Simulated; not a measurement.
**The hBN bilayer (AB) between two gates**

Aim: charge, voltage and capacitance of the hBN bilayer (AB) in a field-effect set-up.

Main program and level: unnamed code; plane-wave DFT, PBE-D3(BJ), built-in PAW.

## Step 1: The starting structure

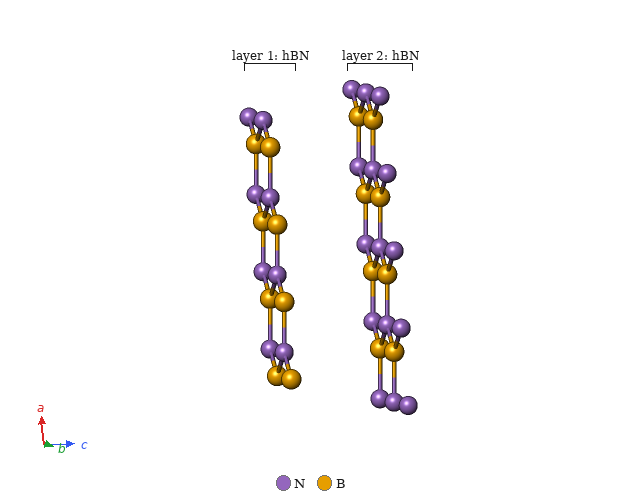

The starting structure, seen from the side, with the c axis across the page (nitrogen purple, boron orange). 4×2×1 cells are drawn. Bonds to atoms that aren't drawn are left out. Some periodic images of atoms are drawn too.

The cell holds 4 atoms: 2 N and 2 B. Its edges and angles: a = 2.512 Å, b = 2.512 Å, c = 37.400 Å, α = 90.0°, β = 90.0°, γ = 120.0°. Regions: layer 1: hBN, 2 atoms (1 N and 1 B); layer 2: hBN, 2 atoms (1 N and 1 B). Vacuum lies along c.

## Step 2: Relaxation

The starting cell is a guess, so the in-plane lattice and the atoms are relaxed first, with the slab cut off from its images along the normal.

Contents of input.yaml:

```yaml
crystal:
  lattice:
    - [2.512, 0.0, 0.0]
    - [-1.256, 2.1754558143, 0.0]
    - [0.0, 0.0, 37.3999999994]
  atoms:
    - { symbol: "N", position: [0.6666666667, 0.3333333333, 0.4572192513] }
    - { symbol: B, position: [0.3333333333, 0.6666666667, 0.4572192513] }
    - { symbol: "N", position: [0.0, 0.0, 0.5427807487] }
    - { symbol: B, position: [0.6666666667, 0.3333333333, 0.5427807487] }
  periodic: [true, true, false]
kpoints:
  mp_grid: { grid: [18, 18, 1] }
hamiltonian:
  xc: pbe
  dispersion: d3bj
scf:
  occupations: { method: fermi_dirac, width: 0.05 }
  convergence: { dr2_threshold: 1.0e-09 }
relax:
  f_tol: 0.004
  max_steps: 90
  cell: {}
output:
  write_potential: true
  write_density: true
  volumetric_format: npy
```

Command:

```
$ dft run input.yaml --threads 4 --pin off --max-ram 8192MiB --backend cpu --events-out ev --progress --plain --runs-dir out
```

Numbers of over 12 decimals in the logs are rounded to 6 here.

Output:

```text
Warning: relax.cell: scf.convergence.dr2_threshold = 1e-9 eV is looser than the 2.29568411292e-10 eV advised for a relaxation that steers and ends on the stress (1e-10 eV for each atom of the cell: 4, times the square of relax.cell.stress_2d_tol = 0.05 N/m over 13.2 Å (the atoms' height at the walk's start and 5 Å past either face), 3.788e-2 GPa, over a crystal's default 0.05). What an SCF threshold leaves in a stress goes as its square root, and in the free energy as the threshold itself, and one threshold admits the most on a small cell: [figures from the program's tests cut] Set scf.convergence.dr2_threshold to 2.29568411292e-10 eV or tighter. [rest of the remark cut]
Engine: dft, x86_64-unknown-linux-gnu
Pseudopotentials: kind: paw
Pseudopotential: N, paw, valence charge 5, recommended cutoff 420 eV (normal), N.paw
Pseudopotential: B, paw, valence charge 3, recommended cutoff 420 eV (normal), B.paw
Functional definition: PBE
  parameter kappa = 0.804
  parameter beta = 0.066725
  exchange = pbe_x(kappa = kappa, mu = beta*pi^2/3)
  correlation = pbe_c(beta = beta)
Crystal: 4 atoms, lattice volume = 204.381 Å³
Basis set: ecut = 420 eV, 3983 PW (Γ), exchange–correlation on 36×36×500 points (8 copies of the dense FFT grid, shifted against one another)
Bands: 12, of which v1, the nominal top of the filled ones, is band 8 counted from 1 (7 counted from 0)
Symmetry: 6 space group operations
Space group: P3m1 (ITA 156), of the structure as read, at distance tolerance 5.9e-5 Å
k-points: 37 of 324 (time reversal used)
Non-local potential: N, projectors of the file, l = 0: 2, l = 1: 2, l = 2: 1
Non-local potential: B, projectors of the file, l = 0: 2, l = 1: 2, l = 2: 1
PAW form: soft (Blöchl's): semilocal exchange-correlation on the pseudo side does not see the compensation charge
PAW one-centre angular grid: N, 110 points (default); XC on 64 Gauss nodes
PAW one-centre angular grid: B, 110 points (default); XC on 64 Gauss nodes
Initial density: superposition of atomic densities (neutral atoms: chi_scale 0, normalization atom), corrected by the library's trained network
Initial wavefunctions: pseudopotential atomic-orbital guess
Functional: x = pbe(κ = 0.804, μ = 0.219515), c = pbe(β = 0.066725)
SCF iter   1: F=—  HF=-1085.250816 eV  |F-HF|=—  |Δ(HF+E_count)|=         —  Δρ=1.18e-3  dr2=1.97e-3  ethr=1.77e-3  ⟨swp⟩=9.8  Hψ=4155  notcnv=0
preconditioner: auto → Resta (q_TF=auto, 1.784 Å⁻¹)  ε∞=1.5  [insulator: Δε(μ)=4.465 eV  Ē_g=14.626 eV  σ=0.050 eV  W_gap=1.00  n_scr=20 (ndim 8)  ℏωp=10.4 eV  f_vac=0.804  D(μ)=0.00/eV (n_scr^D=0)  ε∞_Penn≈1.5  vacuum switching on, ρ_ref=1.6e-2 e/Å³]
SCF iter   2: F=—  HF=-1085.252369 eV  |F-HF|=—  |Δ(HF+E_count)|=   1.55e-3  Δρ=5.49e-4  dr2=2.58e-4  ethr=1.23e-5  ⟨swp⟩=3.3  Hψ=1492  notcnv=0
SCF iter   3: F=—  HF=-1085.252713 eV  |F-HF|=—  |Δ(HF+E_count)|=   3.43e-4  Δρ=2.52e-4  dr2=4.79e-5  ethr=1.62e-6  ⟨swp⟩=2.5  Hψ=824  notcnv=0
SCF iter   4: F=—  HF=-1085.252853 eV  |F-HF|=—  |Δ(HF+E_count)|=   1.40e-4  Δρ=3.84e-5  dr2=2.67e-6  ethr=3.00e-7  ⟨swp⟩=2.7  Hψ=935  notcnv=0
SCF iter   5: F=—  HF=-1085.252848 eV  |F-HF|=—  |Δ(HF+E_count)|=   4.81e-6  Δρ=1.12e-5  dr2=1.62e-7  ethr=1.67e-8  ⟨swp⟩=2.8  Hψ=865  notcnv=0
SCF iter   6: F=—  HF=-1085.252818 eV  |F-HF|=—  |Δ(HF+E_count)|=   3.03e-5  Δρ=2.58e-6  dr2=9.88e-9  ethr=1.01e-9  ⟨swp⟩=3.0  Hψ=846  notcnv=0
SCF iter   7: F=-1085.252818 eV  HF=-1085.252818 eV  |F-HF|=3.07e-9  |Δ(HF+E_count)|=   8.54e-8  Δρ=7.30e-7  dr2=6.80e-10  ethr=6.25e-12  ⟨swp⟩=11.6  Hψ=3375  notcnv=0
SCF 1 converged in 7 iterations: F = -1085.252818 eV  dr2 = 6.80e-10
  greatest PAW one-centre occupation: 0.796 electrons in one spin orbital (limit 2), on the N atom at site 0 (counted from 0), in its partial waves of l = 0
relax step   1: F+E_penalty+E_count = -1085.25281786 eV  Δ(F+E_penalty+E_count) = +0.000e0 eV  max|allowed force component| = 5.611e-2 eV/Å  Δτ_max = 0.0000 Å  P = -1.276 N/m  Ω = 204.381 Å³  fix = [c, alpha, beta]  reactions: c -0.000 N/m  (7 SCF iters, accepted)
Crystal: 4 atoms, lattice volume = 203.943 Å³
Initial density: handed on by an earlier stage of this run
Initial wavefunctions: those handed on with the density
SCF iter   1: F=—  HF=-1085.577136 eV  |F-HF|=—  |Δ(HF+E_count)|=         —  Δρ=2.29e-2  dr2=1.20e0  ethr=3.10e-3  ⟨swp⟩=8.9  Hψ=3588  notcnv=0
preconditioner: auto → Resta (q_TF=auto, 1.785 Å⁻¹)  ε∞=1.5  [insulator: Δε(μ)=4.564 eV  Ē_g=14.792 eV  σ=0.050 eV  W_gap=1.00  n_scr=20 (ndim 8)  ℏωp=10.4 eV  f_vac=0.789  D(μ)=0.00/eV (n_scr^D=0)  ε∞_Penn≈1.5  vacuum switching on, ρ_ref=1.6e-2 e/Å³]
SCF iter   2: F=—  HF=-1085.261231 eV  |F-HF|=—  |Δ(HF+E_count)|=   3.16e-1  Δρ=7.86e-3  dr2=9.86e-2  ethr=3.10e-3  ⟨swp⟩=4.3  Hψ=1383  notcnv=0
SCF iter   3: F=—  HF=-1085.249497 eV  |F-HF|=—  |Δ(HF+E_count)|=   1.17e-2  Δρ=4.13e-3  dr2=1.83e-2  ethr=6.16e-4  ⟨swp⟩=4.5  Hψ=1064  notcnv=0
SCF iter   4: F=—  HF=-1085.251516 eV  |F-HF|=—  |Δ(HF+E_count)|=   2.02e-3  Δρ=4.80e-4  dr2=4.21e-4  ethr=1.14e-4  ⟨swp⟩=3.7  Hψ=1060  notcnv=0
SCF iter   5: F=—  HF=-1085.251554 eV  |F-HF|=—  |Δ(HF+E_count)|=   3.77e-5  Δρ=1.77e-4  dr2=1.87e-4  ethr=2.63e-6  ⟨swp⟩=3.2  Hψ=1030  notcnv=0
SCF iter   6: F=—  HF=-1085.251504 eV  |F-HF|=—  |Δ(HF+E_count)|=   4.98e-5  Δρ=6.44e-5  dr2=2.42e-5  ethr=1.17e-6  ⟨swp⟩=2.5  Hψ=663  notcnv=0
SCF iter   7: F=—  HF=-1085.251425 eV  |F-HF|=—  |Δ(HF+E_count)|=   7.84e-5  Δρ=1.12e-5  dr2=9.07e-7  ethr=1.51e-7  ⟨swp⟩=2.9  Hψ=843  notcnv=0
SCF iter   8: F=—  HF=-1085.251393 eV  |F-HF|=—  |Δ(HF+E_count)|=   3.27e-5  Δρ=2.44e-6  dr2=1.01e-8  ethr=5.67e-9  ⟨swp⟩=2.6  Hψ=769  notcnv=0
SCF iter   9: F=—  HF=-1085.251393 eV  |F-HF|=—  |Δ(HF+E_count)|=   3.89e-9  Δρ=9.77e-7  dr2=1.69e-9  ethr=6.25e-12  ⟨swp⟩=11.4  Hψ=3469  notcnv=0
SCF iter  10: F=-1085.251393 eV  HF=-1085.251393 eV  |F-HF|=2.69e-10  |Δ(HF+E_count)|=  2.55e-10  Δρ=4.63e-7  dr2=3.85e-10  ethr=6.25e-12  ⟨swp⟩=9.2  Hψ=2711  notcnv=0
SCF 2 converged in 10 iterations: F = -1085.251393 eV  dr2 = 3.85e-10
relax step   2: F+E_penalty+E_count = -1085.25139278 eV  Δ(F+E_penalty+E_count) = +1.425e-3 eV  max|allowed force component| = 5.395e-2 eV/Å  Δτ_max = 0.1914 Å  P = -0.404 N/m  Ω = 203.943 Å³  energy of the carried Pulay correction = +2.730e-4 eV  fix = [c, alpha, beta]  (10 SCF iters, rejected (line search))
Crystal: 4 atoms, lattice volume = 201.929 Å³
Basis set: ecut = 420 eV, 3887 PW (Γ), exchange–correlation on 36×36×500 points (8 copies of the dense FFT grid, shifted against one another)
SCF iter   1: F=—  HF=-1085.523509 eV  |F-HF|=—  |Δ(HF+E_count)|=         —  Δρ=2.10e-2  dr2=1.00e0  ethr=3.10e-3  ⟨swp⟩=9.3  Hψ=3646  notcnv=0
preconditioner: auto → Resta (q_TF=auto, 1.788 Å⁻¹)  ε∞=1.5  [insulator: Δε(μ)=4.509 eV  Ē_g=15.121 eV  σ=0.050 eV  W_gap=1.00  n_scr=20 (ndim 8)  ℏωp=10.5 eV  f_vac=0.814  D(μ)=0.00/eV (n_scr^D=0)  ε∞_Penn≈1.5  vacuum switching on, ρ_ref=1.7e-2 e/Å³]
SCF iter   2: F=—  HF=-1085.261851 eV  |F-HF|=—  |Δ(HF+E_count)|=   2.62e-1  Δρ=7.24e-3  dr2=8.58e-2  ethr=3.10e-3  ⟨swp⟩=4.0  Hψ=1369  notcnv=0
SCF iter   3: F=—  HF=-1085.251521 eV  |F-HF|=—  |Δ(HF+E_count)|=   1.03e-2  Δρ=3.86e-3  dr2=1.53e-2  ethr=5.36e-4  ⟨swp⟩=3.9  Hψ=1079  notcnv=0
SCF iter   4: F=—  HF=-1085.252201 eV  |F-HF|=—  |Δ(HF+E_count)|=   6.80e-4  Δρ=5.67e-4  dr2=3.34e-4  ethr=9.59e-5  ⟨swp⟩=3.7  Hψ=1030  notcnv=0
SCF iter   5: F=—  HF=-1085.252308 eV  |F-HF|=—  |Δ(HF+E_count)|=   1.07e-4  Δρ=2.14e-4  dr2=7.44e-5  ethr=2.09e-6  ⟨swp⟩=3.2  Hψ=933  notcnv=0
SCF iter   6: F=—  HF=-1085.252261 eV  |F-HF|=—  |Δ(HF+E_count)|=   4.71e-5  Δρ=2.57e-5  dr2=1.44e-6  ethr=4.65e-7  ⟨swp⟩=2.5  Hψ=782  notcnv=0
SCF iter   7: F=—  HF=-1085.252228 eV  |F-HF|=—  |Δ(HF+E_count)|=   3.27e-5  Δρ=8.04e-6  dr2=7.11e-8  ethr=9.03e-9  ⟨swp⟩=3.0  Hψ=929  notcnv=0
SCF iter   8: F=—  HF=-1085.252228 eV  |F-HF|=—  |Δ(HF+E_count)|=   8.84e-8  Δρ=2.57e-6  dr2=1.22e-8  ethr=4.44e-10  ⟨swp⟩=2.8  Hψ=825  notcnv=0
SCF iter   9: F=-1085.252228 eV  HF=-1085.252228 eV  |F-HF|=3.26e-10  |Δ(HF+E_count)|=  9.98e-10  Δρ=5.87e-7  dr2=4.14e-10  ethr=6.25e-12  ⟨swp⟩=8.4  Hψ=3500  notcnv=0
SCF 3 converged in 9 iterations: F = -1085.252228 eV  dr2 = 4.14e-10
  greatest PAW one-centre occupation: 0.798 electrons in one spin orbital (limit 2), on the N atom at site 0 (counted from 0), in its partial waves of l = 0
relax step   3: F+E_penalty+E_count = -1085.25222819 eV  Δ(F+E_penalty+E_count) = +5.897e-4 eV  max|allowed force component| = 2.054e-2 eV/Å  Δτ_max = 0.0198 Å  P = +3.144 N/m  Ω = 201.929 Å³  energy of the carried Pulay correction = +1.535e-3 eV  fix = [c, alpha, beta]  (9 SCF iters, rejected (line search))
[...]
relax step   4: F+E_penalty+E_count = -1085.25486645 eV  Δ(F+E_penalty+E_count) = -2.049e-3 eV  max|allowed force component| = 2.756e-2 eV/Å  Δτ_max = 0.0117 Å  P = -0.308 N/m  Ω = 203.833 Å³  energy of the carried Pulay correction = +3.415e-4 eV  fix = [c, alpha, beta]  reactions: c -0.000 N/m  (7 SCF iters, accepted)
[...]
relax step   5: F+E_penalty+E_count = -1085.25709163 eV  Δ(F+E_penalty+E_count) = -2.225e-3 eV  max|allowed force component| = 9.334e-3 eV/Å  Δτ_max = 0.0437 Å  P = -0.002 N/m  Ω = 203.674 Å³  energy of the carried Pulay correction = +4.411e-4 eV  fix = [c, alpha, beta]  reactions: c -0.000 N/m  (8 SCF iters, accepted)
[...]
relax step   6: F+E_penalty+E_count = -1085.25721691 eV  Δ(F+E_penalty+E_count) = -1.253e-4 eV  max|allowed force component| = 1.415e-2 eV/Å  Δτ_max = 0.0129 Å  P = -0.027 N/m  Ω = 203.692 Å³  energy of the carried Pulay correction = +4.295e-4 eV  fix = [c, alpha, beta]  reactions: c -0.000 N/m  (8 SCF iters, accepted)
[...]
relax step   7: F+E_penalty+E_count = -1085.25724436 eV  Δ(F+E_penalty+E_count) = -2.745e-5 eV  max|allowed force component| = 5.328e-4 eV/Å  Δτ_max = 0.0045 Å  P = +0.007 N/m  Ω = 203.674 Å³  energy of the carried Pulay correction = +4.409e-4 eV  fix = [c, alpha, beta]  reactions: c +0.000 N/m  (7 SCF iters, accepted)
Initial wavefunctions: pseudopotential atomic-orbital guess (no wavefunctions were taken with the density)
iter 1 solved again at ethr=1.68e-7 eV; its pass at ethr=3.10e-3 eV (dr2=2.69e-5 eV) is discarded
SCF iter   1: F=—  HF=-1085.256896 eV  |F-HF|=—  |Δ(HF+E_count)|=         —  Δρ=8.97e-6  dr2=2.09e-8  ethr=1.68e-7  ⟨swp⟩=5.5  Hψ=6398  notcnv=0
preconditioner: auto → Resta (q_TF=auto, 1.785 Å⁻¹)  ε∞=1.5  [insulator: Δε(μ)=4.493 eV  Ē_g=14.749 eV  σ=0.050 eV  W_gap=1.00  n_scr=20 (ndim 8)  ℏωp=10.4 eV  f_vac=0.801  D(μ)=0.00/eV (n_scr^D=0)  ε∞_Penn≈1.5  vacuum switching on, ρ_ref=1.6e-2 e/Å³]
SCF iter   2: F=—  HF=-1085.256822 eV  |F-HF|=—  |Δ(HF+E_count)|=   7.47e-5  Δρ=4.43e-6  dr2=4.96e-9  ethr=1.31e-10  ⟨swp⟩=3.7  Hψ=1096  notcnv=0
SCF iter   3: F=-1085.256822 eV  HF=-1085.256822 eV  |F-HF|=2.05e-10  |Δ(HF+E_count)|=   1.66e-8  Δρ=1.01e-6  dr2=9.29e-10  ethr=6.25e-12  ⟨swp⟩=13.8  Hψ=4157  notcnv=0
SCF 8 converged in 3 iterations: F = -1085.256822 eV  dr2 = 9.29e-10
relax step   8: F+E_penalty+E_count = -1085.25682159 eV  Δ(F+E_penalty+E_count) = +4.228e-4 eV  max|allowed force component| = 5.423e-4 eV/Å  Δτ_max = 0.0000 Å  P = -0.008 N/m  Ω = 203.674 Å³  fix = [c, alpha, beta]  reactions: c -0.000 N/m  stress off target by 7.64e-3 N/m on what of the cell is left free  SCF on the basis re-selected at this cell (its energy is not comparable with the rows above)  (3 SCF iters)
basis re-selected at this cell: Δ(F+E_penalty+E_count) = +4.228e-4 eV, ΔP = -0.015 N/m vs the last step (what re-selecting the basis moved, of the pressure what is left beyond the Pulay correction that the steps carried, after the strain that the cell walked since its last selection, with what the two solves' SCF thresholds leave and, on support functions, any second-order correction that the steps lacked; it is no m [...]
WARN: The output density's exchange-correlation potential varies sharply where the density is thin. Do not read a vacuum level from v_tot or v_xc, or from such a field of the output density. On a cell that repeats whose density bears no net charge and no dipole along the vacuum's axis use v_es (v_loc + v_h of the components); under efield.dipole_correction with no amplitude use v_es + v_field, which holds any externa [...]
SCF converged after 3 iterations
Free energy (F): -1085.256822 eV
Harris-Foulkes:  -1085.256822 eV  (|F-HF|=2.05e-10)
Internal energy: -1085.256822 eV  (E = F + TS)
E sigma→0 (E₀):  -1085.256822 eV
Fermi energy:    -3.567933 eV
--- Per-component energies (eV) ---
  E_band       = -207.408531
  E_kinetic    = 366.221061
  E_local      = -32009.157437  (includes V_loc(G=0)·N_el)
  E_nonlocal   = 115.541281
  E_hartree    = 15797.063343
  E_xc         = -184.217218
  E_vxc        = -228.518467  (∫ρ·V_xc dr)
  E_paw        = -413.580826  (= ΣΔE_a)
  E_vpaw       = -45.623005  (= ΣTr[D̂ρ^β])
  E_aug_tail   = 0.000198  (compensation charges beyond the density's cutoff)
  E_ewald      = 15243.295505
  E_disp       = -0.422730  (pairwise vdW)
  E_smearing   = -0.000000  (= −TS)
  E_closure    = 0.000000  (closes the sum)
  Σ components = -1085.256822   (vs F -1085.256822, Δ=0.00e0)
--- Forces (eV/Å), atoms counted from 1 ---
  atom   1  N     -0.00000000    -0.00000000    -0.00054965
  atom   2  B      0.00000000     0.00000000     0.00038010
  atom   3  N     -0.00000000    -0.00000000     0.00008223
  atom   4  B      0.00000000     0.00000000     0.00005803
  max |Σ_I F_I| component: 2.93e-5 eV/Å
--- 2D stress c σ (N/m, compression-positive) ---
       -0.007644      -0.000000      -0.000000
       -0.000000      -0.007644      -0.000000
       -0.000000      -0.000000      -0.000000
  P = ½ c Tr σ = -0.0076 N/m
--- Band table (eV; the first three rows and the last of 37) ---
  k-point 0: bands = [... 4 lower, -7.2323, -7.2323, -7.1243, -7.1243, -1.0410 (-1.0410°), -0.5527 (-0.5529°), 0.1542, 0.2837]
  k-point 1: bands = [... 4 lower, -7.4871, -7.3792, -7.3503, -7.2421, -0.9367 (-0.9367°), -0.4566 (-0.4568°), 0.2530, 0.3820]
  k-point 2: bands = [... 4 lower, -8.1890, -8.0807, -7.6712, -7.5626, -0.6338 (-0.6338°), -0.1719 (-0.1721°), 0.5482, 0.6762]
  k-point 36: bands = [... 4 lower, -13.0453, -12.9453, -5.9180, -5.7954, -1.2554, -1.0901, 6.3156, 6.5074]
  ° read free of the cell's end (the report's vacuum.weakly_bound_levels)
--- Relaxed structure (7 steps of the walk, 5 accepted, 1 SCFs on fresh bases) ---
  F+E_penalty+E_count = -1085.25682159 eV   max|allowed force component| = 5.423e-4 eV/Å   (the final SCF, on the basis selected at the relaxed cell)
  cell:  # Å, volume = 203.6739 Å³
    - [2.507648, 0, 0]
    - [-1.253824, 2.171687, 0]
    - [0, 0, 37.3999999994]
  atoms:
    - { symbol: N, position: [0.666667, 0.333333, 0.455335] }
    - { symbol: B, position: [0.333333, 0.666667, 0.455359] }
    - { symbol: N, position: [2.096117063317471e-17, -9.25185853848912e-17, 0.544674] }
    - { symbol: B, position: [0.666667, 0.333333, 0.544632] }
```

It took 96 s on 4 threads of Intel Xeon at 2.50GHz (Skylake/Cascade Lake), shared host; peak memory 0.53 GiB.

Relaxation path:

| step | energy less that of the first step (eV) | largest force component (eV/Å) | volume (Å³) |
| --- | --- | --- | --- |
| 1 | 0.0000 | 0.0561 | 204.38 |
| 2 | 0.0014 | 0.0540 | 203.94 |
| 3 | 0.0006 | 0.0205 | 201.93 |
| 4 | -0.0020 | 0.0276 | 203.83 |
| 5 | -0.0043 | 0.0093 | 203.67 |
| 6 | -0.0044 | 0.0142 | 203.69 |
| 7 | -0.0044 | 0.0005 | 203.67 |
| 8* | -0.0040 | 0.0005 | 203.67 |

Relaxation steps marked * repeat the geometry before them on a plane-wave basis chosen anew for their cell, so energy and pressure can jump there. Relaxation steps 2, 3 were tried and not accepted.

Forces are held to the 6 operations that the run works with; a distortion that breaks them can't arise in this run.

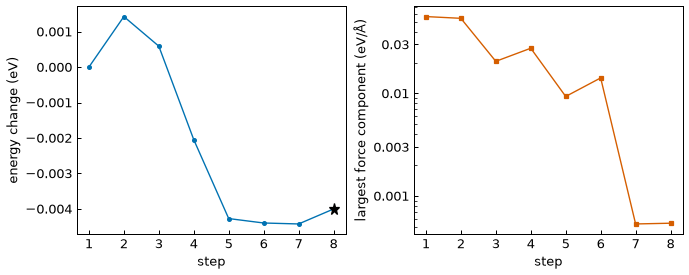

Energy and largest force along the relaxation. Stars mark steps on a basis chosen anew.

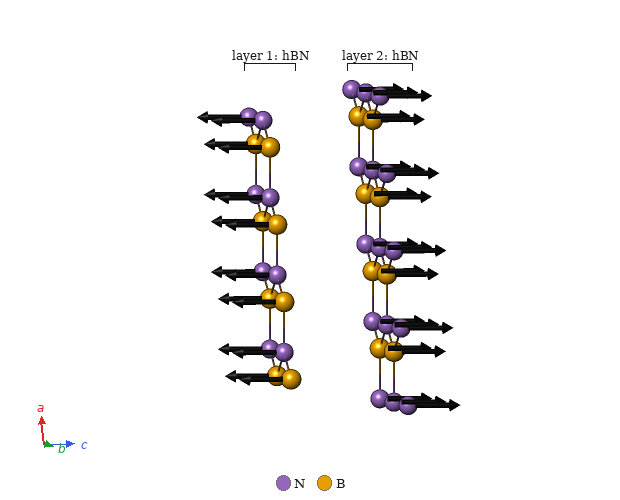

Displacements in the relaxation, exaggerated, measured against the changing cell; the longest in the cell stands for 0.07 Å. Bonds to atoms that aren't drawn are left out. 4×2×1 cells are drawn. Some periodic images of atoms are drawn too.

| cell as run | before | after | change |
| --- | --- | --- | --- |
| a (Å) | 2.512 | 2.508 | -0.2 % |
| b (Å) | 2.512 | 2.508 | -0.2 % |

The atoms that moved most (Å, along periodic axes as changes of fractional coordinates times the final cell, across vacuum about the mean position):

| atom | dx | dy | dz | length |
| --- | --- | --- | --- | --- |
| N3 | 0.000 | 0.000 | 0.071 | 0.071 |
| N1 | 0.000 | 0.000 | -0.070 | 0.070 |
| B2 | 0.000 | 0.000 | -0.070 | 0.070 |
| B4 | 0.000 | 0.000 | 0.069 | 0.069 |

The relaxed structure:

```xyz
4
Lattice="2.5076 0.0000 0.0000 -1.2538 2.1717 0.0000 0.0000 0.0000 37.4000" Properties=species:S:1:pos:R:3
N     1.2538    0.7239   17.0295
B     0.0000    1.4478   17.0304
N     0.0000    0.0000   20.3708
B     1.2538    0.7239   20.3692
```

This step gave:

```
gap on the k-mesh : 4.493 eV
```

The lattice constant a goes from 2.512 to 2.508 Å.

[end of part 1 of 3]

[Logs are printed without paths, hosts, clocks, repeated set-up lines and the standing remarks that a program may print on its own settings, such as how far it seeks lower states.]

[Hosts, paths, dates, database ids (printed as entryN), source tags and the programs' standing remarks are cut or masked in the printed files.]

[Maps of the electrostatic potential energy from the program leave out the sawtooth potential of an applied field or a dipole correction, so their vacuum need not be flat; planar profiles and work functions include it.]
